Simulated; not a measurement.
# Molecular dynamics of CH5GaO (part 1 of 3)

- system: CH5GaO
- method: RHF/def2-SVP

It belongs to a series of runs on one base structure; here: dynamics from the highest image of the converged band. Figures and captions count atoms from 1; the log counts them from 0 in places.

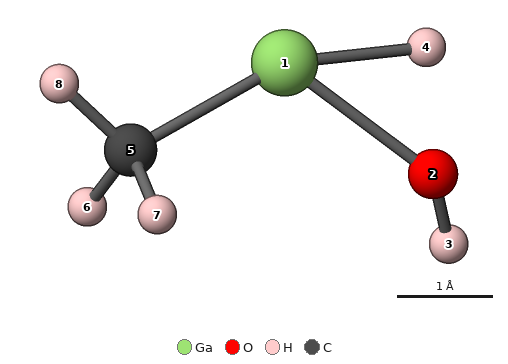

**Figure 1.** The starting structure (ball-and-stick view, seen at a tilt; atoms are numbered from 1 in the order of the input). Sticks mark near contacts.

## Input
```yaml
crystal:
  periodic: [false, false, false]
  atoms:
    - { symbol: Ga, position_ang: [0.30525, -0.011346, -0.556353] }
    - { symbol: O, position_ang: [0.733474, 0.147646, 1.372461] }
    - { symbol: H, position_ang: [0.54032, -0.3789, 2.141377] }
    - { symbol: H, position_ang: [1.661686, -0.142759, 0.387595] }
    - { symbol: C, position_ang: [-1.629808, 0.023691, -1.007993] }
    - { symbol: H, position_ang: [-2.100625, -0.91259, -0.692593] }
    - { symbol: H, position_ang: [-2.118268, 0.84089, -0.469808] }
    - { symbol: H, position_ang: [-1.808429, 0.151965, -2.076984] }
basis:
  gaussian: { orbitals: def2-SVP }
hamiltonian:
  xc: hf
md:
  timestep: 0.5
  n_steps: 200
  ensemble: nve
  temperature: 300.0
  initial_velocities: maxwell_boltzmann
  seed: 2875
```

Run on 1 thread of Arm Neoverse V1, 24 GiB of memory available, shared host.

Launch command:
```bash
dft run input.yaml --threads 1 --pin off --max-ram 2048MiB --backend cpu --events-out ev --progress --plain --runs-dir out
```

## Output
```
Engine: dft, aarch64-unknown-linux-gnu
Functional definition: HF
  exchange = exact_x
  correlation = 0
915 factors; integrals over basis functions are off by at most 3.5e-4 eV
mean field evaluation 1: about -55465.2285 eV, gradient 4.1e1 eV
mean field evaluation 2: about -55465.2616 eV, gradient 4.1e1 eV
mean field evaluation 4: about -55468.9972 eV, gradient 3.8e0 eV
mean field evaluation 8: about -55469.0602 eV, gradient 9.8e-2 eV
mean field -55469.06027091 eV, -2038.4503666763 hartree, gradient 1.7e-5 eV, S^2 0.000000; 0 other end points of the search recorded, 0 dependent functions left out
the calculation of the forces begins
reference -55469.06027091 eV, -2038.4503666763 hartree; 25, 25 occupied and 60, 60 virtual orbitals, 915 factors
md step     0: t =     0.00 fs  T =   300.0 K  F+E_penalty+E_count = -55469.06027091 eV  E_kin = 0.232668 eV  conserved = -55468.82760291 eV  (36 SCF iters)
these checks for a lower state are left out or cut short: starts, cluster_reference, orbital_swaps, neighbouring_geometries, increment
915 factors; integrals over basis functions are off by at most 3.6e-4 eV
mean field evaluation 16: about -55469.0541 eV, gradient 1.9e-4 eV
mean field -55469.05408634 eV, -2038.4501393977 hartree, gradient 2.4e-5 eV, S^2 0.000000; 0 other end points of the search recorded, 0 dependent functions left out
the calculation of the forces begins
reference -55469.05408634 eV, -2038.4501393977 hartree; 25, 25 occupied and 60, 60 virtual orbitals, 915 factors
md step     1: t =     0.50 fs  T =   292.2 K  F+E_penalty+E_count = -55469.05408634 eV  E_kin = 0.226653 eV  conserved = -55468.82743308 eV  (37 SCF iters)
[... from here on the SCF iterations and repeated set-up lines of each step are left out, up to the last step ...]
md step     2: t =     1.00 fs  T =   272.6 K  F+E_penalty+E_count = -55469.03832254 eV  E_kin = 0.211391 eV  conserved = -55468.82693168 eV  (37 SCF iters)
md step     3: t =     1.50 fs  T =   250.8 K  F+E_penalty+E_count = -55469.02082641 eV  E_kin = 0.194482 eV  conserved = -55468.82634393 eV  (37 SCF iters)
md step     4: t =     2.00 fs  T =   238.2 K  F+E_penalty+E_count = -55469.01070550 eV  E_kin = 0.184723 eV  conserved = -55468.82598249 eV  (37 SCF iters)
md step     5: t =     2.50 fs  T =   242.0 K  F+E_penalty+E_count = -55469.01364150 eV  E_kin = 0.187655 eV  conserved = -55468.82598670 eV  (36 SCF iters)
md step     6: t =     3.00 fs  T =   262.5 K  F+E_penalty+E_count = -55469.02980582 eV  E_kin = 0.203590 eV  conserved = -55468.82621630 eV  (36 SCF iters)
md step     7: t =     3.50 fs  T =   295.9 K  F+E_penalty+E_count = -55469.05589241 eV  E_kin = 0.229489 eV  conserved = -55468.82640312 eV  (36 SCF iters)
md step     8: t =     4.00 fs  T =   338.8 K  F+E_penalty+E_count = -55469.08913310 eV  E_kin = 0.262757 eV  conserved = -55468.82637588 eV  (36 SCF iters)
md step     9: t =     4.50 fs  T =   391.8 K  F+E_penalty+E_count = -55469.13001746 eV  E_kin = 0.303879 eV  conserved = -55468.82613815 eV  (36 SCF iters)
md step    10: t =     5.00 fs  T =   459.8 K  F+E_penalty+E_count = -55469.18242206 eV  E_kin = 0.356622 eV  conserved = -55468.82580044 eV  (36 SCF iters)
md step    11: t =     5.50 fs  T =   550.0 K  F+E_penalty+E_count = -55469.25201361 eV  E_kin = 0.426524 eV  conserved = -55468.82548921 eV  (36 SCF iters)
md step    12: t =     6.00 fs  T =   669.2 K  F+E_penalty+E_count = -55469.34427356 eV  E_kin = 0.518969 eV  conserved = -55468.82530494 eV  (36 SCF iters)
md step    13: t =     6.50 fs  T =   822.0 K  F+E_penalty+E_count = -55469.46286609 eV  E_kin = 0.637549 eV  conserved = -55468.82531701 eV  (36 SCF iters)
md step    14: t =     7.00 fs  T =  1009.5 K  F+E_penalty+E_count = -55469.60851460 eV  E_kin = 0.782957 eV  conserved = -55468.82555759 eV  (35 SCF iters)
md step    15: t =     7.50 fs  T =  1228.2 K  F+E_penalty+E_count = -55469.77852200 eV  E_kin = 0.952527 eV  conserved = -55468.82599515 eV  (36 SCF iters)
md step    16: t =     8.00 fs  T =  1470.9 K  F+E_penalty+E_count = -55469.96731458 eV  E_kin = 1.140806 eV  conserved = -55468.82650839 eV  (35 SCF iters)
md step    17: t =     8.50 fs  T =  1729.5 K  F+E_penalty+E_count = -55470.16827504 eV  E_kin = 1.341347 eV  conserved = -55468.82692832 eV  (36 SCF iters)
md step    18: t =     9.00 fs  T =  1997.2 K  F+E_penalty+E_count = -55470.37614556 eV  E_kin = 1.548972 eV  conserved = -55468.82717405 eV  (35 SCF iters)
md step    19: t =     9.50 fs  T =  2270.2 K  F+E_penalty+E_count = -55470.58804017 eV  E_kin = 1.760673 eV  conserved = -55468.82736698 eV  (35 SCF iters)
md step    20: t =    10.00 fs  T =  2544.9 K  F+E_penalty+E_count = -55470.80151755 eV  E_kin = 1.973761 eV  conserved = -55468.82775688 eV  (34 SCF iters)
md step    21: t =    10.50 fs  T =  2814.2 K  F+E_penalty+E_count = -55471.01101983 eV  E_kin = 2.182572 eV  conserved = -55468.82844748 eV  (34 SCF iters)
md step    22: t =    11.00 fs  T =  3065.2 K  F+E_penalty+E_count = -55471.20652939 eV  E_kin = 2.377280 eV  conserved = -55468.82924916 eV  (34 SCF iters)
md step    23: t =    11.50 fs  T =  3283.6 K  F+E_penalty+E_count = -55471.37645618 eV  E_kin = 2.546609 eV  conserved = -55468.82984711 eV  (34 SCF iters)
md step    24: t =    12.00 fs  T =  3458.5 K  F+E_penalty+E_count = -55471.51234965 eV  E_kin = 2.682282 eV  conserved = -55468.83006805 eV  (34 SCF iters)
md step    25: t =    12.50 fs  T =  3586.6 K  F+E_penalty+E_count = -55471.61158250 eV  E_kin = 2.781627 eV  conserved = -55468.82995593 eV  (34 SCF iters)
md step    26: t =    13.00 fs  T =  3670.9 K  F+E_penalty+E_count = -55471.67670331 eV  E_kin = 2.847023 eV  conserved = -55468.82968005 eV  (34 SCF iters)
md step    27: t =    13.50 fs  T =  3717.8 K  F+E_penalty+E_count = -55471.71277510 eV  E_kin = 2.883363 eV  conserved = -55468.82941221 eV  (34 SCF iters)
md step    28: t =    14.00 fs  T =  3733.2 K  F+E_penalty+E_count = -55471.72456948 eV  E_kin = 2.895305 eV  conserved = -55468.82926460 eV  (34 SCF iters)
md step    29: t =    14.50 fs  T =  3720.5 K  F+E_penalty+E_count = -55471.71471383 eV  E_kin = 2.885447 eV  conserved = -55468.82926645 eV  (33 SCF iters)
md step    30: t =    15.00 fs  T =  3679.7 K  F+E_penalty+E_count = -55471.68321446 eV  E_kin = 2.853856 eV  conserved = -55468.82935831 eV  (33 SCF iters)
md step    31: t =    15.50 fs  T =  3609.1 K  F+E_penalty+E_count = -55471.62846770 eV  E_kin = 2.799067 eV  conserved = -55468.82940032 eV  (34 SCF iters)
md step    32: t =    16.00 fs  T =  3507.7 K  F+E_penalty+E_count = -55471.54960961 eV  E_kin = 2.720401 eV  conserved = -55468.82920852 eV  (33 SCF iters)
md step    33: t =    16.50 fs  T =  3379.2 K  F+E_penalty+E_count = -55471.44945097 eV  E_kin = 2.620795 eV  conserved = -55468.82865633 eV  (34 SCF iters)
md step    34: t =    17.00 fs  T =  3234.4 K  F+E_penalty+E_count = -55471.33627932 eV  E_kin = 2.508450 eV  conserved = -55468.82782981 eV  (33 SCF iters)
md step    35: t =    17.50 fs  T =  3088.5 K  F+E_penalty+E_count = -55471.22239695 eV  E_kin = 2.395334 eV  conserved = -55468.82706336 eV  (33 SCF iters)
md step    36: t =    18.00 fs  T =  2955.7 K  F+E_penalty+E_count = -55471.11905672 eV  E_kin = 2.292322 eV  conserved = -55468.82673475 eV  (33 SCF iters)
md step    37: t =    18.50 fs  T =  2841.8 K  F+E_penalty+E_count = -55471.03092020 eV  E_kin = 2.203978 eV  conserved = -55468.82694225 eV  (33 SCF iters)
md step    38: t =    19.00 fs  T =  2742.8 K  F+E_penalty+E_count = -55470.95462884 eV  E_kin = 2.127207 eV  conserved = -55468.82742186 eV  (33 SCF iters)
md step    39: t =    19.50 fs  T =  2649.5 K  F+E_penalty+E_count = -55470.88267542 eV  E_kin = 2.054881 eV  conserved = -55468.82779450 eV  (33 SCF iters)
md step    40: t =    20.00 fs  T =  2554.6 K  F+E_penalty+E_count = -55470.80907575 eV  E_kin = 1.981226 eV  conserved = -55468.82784983 eV  (33 SCF iters)
md step    41: t =    20.50 fs  T =  2456.4 K  F+E_penalty+E_count = -55470.73267541 eV  E_kin = 1.905060 eV  conserved = -55468.82761535 eV  (34 SCF iters)
md step    42: t =    21.00 fs  T =  2359.1 K  F+E_penalty+E_count = -55470.65688504 eV  E_kin = 1.829631 eV  conserved = -55468.82725397 eV  (33 SCF iters)
md step    43: t =    21.50 fs  T =  2269.7 K  F+E_penalty+E_count = -55470.58722102 eV  E_kin = 1.760276 eV  conserved = -55468.82694514 eV  (34 SCF iters)
md step    44: t =    22.00 fs  T =  2194.1 K  F+E_penalty+E_count = -55470.52848087 eV  E_kin = 1.701666 eV  conserved = -55468.82681453 eV  (34 SCF iters)
md step    45: t =    22.50 fs  T =  2135.0 K  F+E_penalty+E_count = -55470.48270807 eV  E_kin = 1.655799 eV  conserved = -55468.82690889 eV  (34 SCF iters)
md step    46: t =    23.00 fs  T =  2090.4 K  F+E_penalty+E_count = -55470.44843361 eV  E_kin = 1.621247 eV  conserved = -55468.82718648 eV  (34 SCF iters)
md step    47: t =    23.50 fs  T =  2055.1 K  F+E_penalty+E_count = -55470.42136162 eV  E_kin = 1.593842 eV  conserved = -55468.82751945 eV  (33 SCF iters)
md step    48: t =    24.00 fs  T =  2022.6 K  F+E_penalty+E_count = -55470.39640043 eV  E_kin = 1.568668 eV  conserved = -55468.82773263 eV  (34 SCF iters)
md step    49: t =    24.50 fs  T =  1989.1 K  F+E_penalty+E_count = -55470.37036569 eV  E_kin = 1.542666 eV  conserved = -55468.82769960 eV  (34 SCF iters)
md step    50: t =    25.00 fs  T =  1955.2 K  F+E_penalty+E_count = -55470.34384680 eV  E_kin = 1.516384 eV  conserved = -55468.82746283 eV  (34 SCF iters)
md step    51: t =    25.50 fs  T =  1925.4 K  F+E_penalty+E_count = -55470.32050559 eV  E_kin = 1.493252 eV  conserved = -55468.82725372 eV  (34 SCF iters)
md step    52: t =    26.00 fs  T =  1903.6 K  F+E_penalty+E_count = -55470.30367750 eV  E_kin = 1.476367 eV  conserved = -55468.82731055 eV  (33 SCF iters)
md step    53: t =    26.50 fs  T =  1889.4 K  F+E_penalty+E_count = -55470.29295262 eV  E_kin = 1.465308 eV  conserved = -55468.82764453 eV  (33 SCF iters)
md step    54: t =    27.00 fs  T =  1877.3 K  F+E_penalty+E_count = -55470.28401869 eV  E_kin = 1.455980 eV  conserved = -55468.82803884 eV  (34 SCF iters)
md step    55: t =    27.50 fs  T =  1861.2 K  F+E_penalty+E_count = -55470.27177204 eV  E_kin = 1.443480 eV  conserved = -55468.82829191 eV  (33 SCF iters)
md step    56: t =    28.00 fs  T =  1837.3 K  F+E_penalty+E_count = -55470.25330618 eV  E_kin = 1.424898 eV  conserved = -55468.82840803 eV  (33 SCF iters)
md step    57: t =    28.50 fs  T =  1804.4 K  F+E_penalty+E_count = -55470.22799619 eV  E_kin = 1.399431 eV  conserved = -55468.82856504 eV  (34 SCF iters)
md step    58: t =    29.00 fs  T =  1761.4 K  F+E_penalty+E_count = -55470.19504874 eV  E_kin = 1.366099 eV  conserved = -55468.82894994 eV  (34 SCF iters)
md step    59: t =    29.50 fs  T =  1703.6 K  F+E_penalty+E_count = -55470.15087231 eV  E_kin = 1.321258 eV  conserved = -55468.82961398 eV  (34 SCF iters)
md step    60: t =    30.00 fs  T =  1622.1 K  F+E_penalty+E_count = -55470.08846467 eV  E_kin = 1.258068 eV  conserved = -55468.83039648 eV  (35 SCF iters)
md step    61: t =    30.50 fs  T =  1507.5 K  F+E_penalty+E_count = -55470.00003137 eV  E_kin = 1.169143 eV  conserved = -55468.83088881 eV  (32 SCF iters)
md step    62: t =    31.00 fs  T =  1357.3 K  F+E_penalty+E_count = -55469.88318546 eV  E_kin = 1.052695 eV  conserved = -55468.83049081 eV  (32 SCF iters)
md step    63: t =    31.50 fs  T =  1187.4 K  F+E_penalty+E_count = -55469.74955744 eV  E_kin = 0.920872 eV  conserved = -55468.82868568 eV  (32 SCF iters)
md step    64: t =    32.00 fs  T =  1039.0 K  F+E_penalty+E_count = -55469.63140348 eV  E_kin = 0.805803 eV  conserved = -55468.82560021 eV  (32 SCF iters)
md step    65: t =    32.50 fs  T =   974.4 K  F+E_penalty+E_count = -55469.57818755 eV  E_kin = 0.755700 eV  conserved = -55468.82248739 eV  (33 SCF iters)
md step    66: t =    33.00 fs  T =  1052.1 K  F+E_penalty+E_count = -55469.63728244 eV  E_kin = 0.815992 eV  conserved = -55468.82129038 eV  (33 SCF iters)
md step    67: t =    33.50 fs  T =  1293.2 K  F+E_penalty+E_count = -55469.82609391 eV  E_kin = 1.002970 eV  conserved = -55468.82312440 eV  (34 SCF iters)
md step    68: t =    34.00 fs  T =  1662.6 K  F+E_penalty+E_count = -55470.11665353 eV  E_kin = 1.289463 eV  conserved = -55468.82719059 eV  (34 SCF iters)
md step    69: t =    34.50 fs  T =  2083.1 K  F+E_penalty+E_count = -55470.44704647 eV  E_kin = 1.615567 eV  conserved = -55468.83147923 eV  (33 SCF iters)
md step    70: t =    35.00 fs  T =  2470.3 K  F+E_penalty+E_count = -55470.75022948 eV  E_kin = 1.915896 eV  conserved = -55468.83433318 eV  (34 SCF iters)
md step    71: t =    35.50 fs  T =  2763.9 K  F+E_penalty+E_count = -55470.97878532 eV  E_kin = 2.143547 eV  conserved = -55468.83523824 eV  (33 SCF iters)
md step    72: t =    36.00 fs  T =  2938.8 K  F+E_penalty+E_count = -55471.11378455 eV  E_kin = 2.279199 eV  conserved = -55468.83458580 eV  (33 SCF iters)
md step    73: t =    36.50 fs  T =  3000.5 K  F+E_penalty+E_count = -55471.16015460 eV  E_kin = 2.327062 eV  conserved = -55468.83309265 eV  (33 SCF iters)
md step    74: t =    37.00 fs  T =  2972.3 K  F+E_penalty+E_count = -55471.13659499 eV  E_kin = 2.305217 eV  conserved = -55468.83137769 eV  (33 SCF iters)
md step    75: t =    37.50 fs  T =  2883.6 K  F+E_penalty+E_count = -55471.06626749 eV  E_kin = 2.236434 eV  conserved = -55468.82983362 eV  (33 SCF iters)
md step    76: t =    38.00 fs  T =  2761.8 K  F+E_penalty+E_count = -55470.97057930 eV  E_kin = 2.141925 eV  conserved = -55468.82865431 eV  (33 SCF iters)
md step    77: t =    38.50 fs  T =  2627.8 K  F+E_penalty+E_count = -55470.86590312 eV  E_kin = 2.038001 eV  conserved = -55468.82790197 eV  (33 SCF iters)
md step    78: t =    39.00 fs  T =  2494.8 K  F+E_penalty+E_count = -55470.76241185 eV  E_kin = 1.934874 eV  conserved = -55468.82753787 eV  (33 SCF iters)
md step    79: t =    39.50 fs  T =  2368.8 K  F+E_penalty+E_count = -55470.66460498 eV  E_kin = 1.837182 eV  conserved = -55468.82742332 eV  (34 SCF iters)
md step    80: t =    40.00 fs  T =  2251.4 K  F+E_penalty+E_count = -55470.57341679 eV  E_kin = 1.746069 eV  conserved = -55468.82734735 eV  (33 SCF iters)
md step    81: t =    40.50 fs  T =  2143.3 K  F+E_penalty+E_count = -55470.48939503 eV  E_kin = 1.662275 eV  conserved = -55468.82711969 eV  (34 SCF iters)
md step    82: t =    41.00 fs  T =  2048.6 K  F+E_penalty+E_count = -55470.41548517 eV  E_kin = 1.588779 eV  conserved = -55468.82670645 eV  (33 SCF iters)
md step    83: t =    41.50 fs  T =  1974.2 K  F+E_penalty+E_count = -55470.35743699 eV  E_kin = 1.531145 eV  conserved = -55468.82629149 eV  (33 SCF iters)
md step    84: t =    42.00 fs  T =  1927.6 K  F+E_penalty+E_count = -55470.32108853 eV  E_kin = 1.494953 eV  conserved = -55468.82613527 eV  (34 SCF iters)
md step    85: t =    42.50 fs  T =  1911.3 K  F+E_penalty+E_count = -55470.30862232 eV  E_kin = 1.482300 eV  conserved = -55468.82632237 eV  (33 SCF iters)
md step    86: t =    43.00 fs  T =  1922.1 K  F+E_penalty+E_count = -55470.31737316 eV  E_kin = 1.490704 eV  conserved = -55468.82666873 eV  (34 SCF iters)
md step    87: t =    43.50 fs  T =  1954.2 K  F+E_penalty+E_count = -55470.34246755 eV  E_kin = 1.515568 eV  conserved = -55468.82689940 eV  (33 SCF iters)
md step    88: t =    44.00 fs  T =  2003.6 K  F+E_penalty+E_count = -55470.38082215 eV  E_kin = 1.553947 eV  conserved = -55468.82687517 eV  (34 SCF iters)
md step    89: t =    44.50 fs  T =  2071.5 K  F+E_penalty+E_count = -55470.43324027 eV  E_kin = 1.606591 eV  conserved = -55468.82664928 eV  (33 SCF iters)
md step    90: t =    45.00 fs  T =  2162.6 K  F+E_penalty+E_count = -55470.50364243 eV  E_kin = 1.677262 eV  conserved = -55468.82638044 eV  (34 SCF iters)
```

Run time: the run behind this (8 atoms in its input) needed 5.5 min on one thread of Arm Neoverse V1. The machine was shared with other jobs. The program was a development build.
